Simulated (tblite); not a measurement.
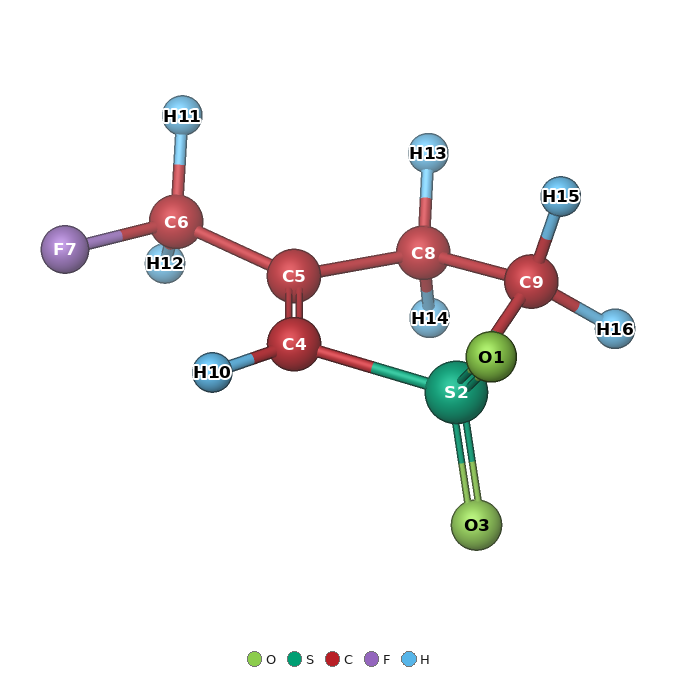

Atoms fade into the background with distance from the viewer. Computed geometry: GFN2-xTB optimisation. A GFN2-xTB frequency run at this geometry shows a minimum.

What is the conformation of the ring S2–C4–C5–C8–C9?

Answer. It is an envelope, with C9 as the flap. The Cremer–Pople amplitude Q is 0.26 Å.

Give the torsion angles round the ring, beginning with the bond from its second to its third atom.

Answer. 0°, −16°, 23°, −21°, 13°.

The GFN2-xTB harmonic vibrations run behind this (16 atoms in its input) needed 1.4 s on one thread of Intel Xeon at 2.5 GHz, with a peak memory of 0.18 GiB. The host was shared with other jobs.
